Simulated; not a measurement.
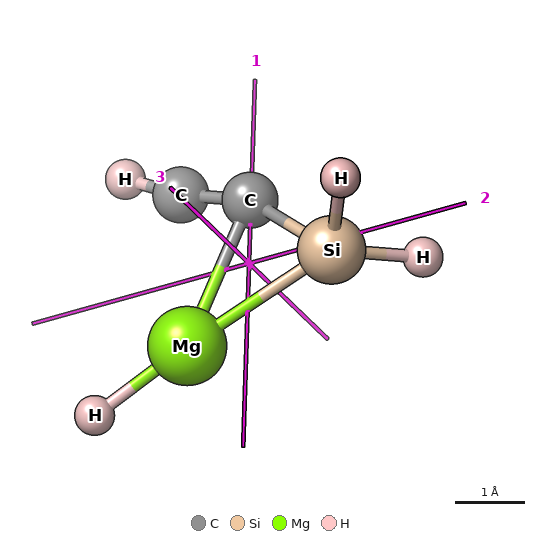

The three principal axes of inertia are drawn and numbered. Atoms fade into the background with distance from the viewer. The geometry was computed by an optimisation with PBE-D4/def2-SVP. No frequency run is at hand to confirm it as a minimum. Masses are those of the most abundant isotopes; constants are for the rigid equilibrium geometry.

> Which line is the a axis (least moment of inertia), which b and which c?

a is line 2, b is line 1, c is line 3; the moments are 84.5, 119, 197 u Å².

> Classify the rotor and give the rotational constants (GHz).

An asymmetric top (Cs): A = 5.98, B = 4.26, C = 2.57 GHz. Ray's parameter κ is −0.01, midway between the limits.

Cost: the calculation behind this (8 atoms in its input) took 21 s of wall time on 2 threads of Intel Xeon Platinum 8175M. The host was shared with other jobs. The program was a development build.
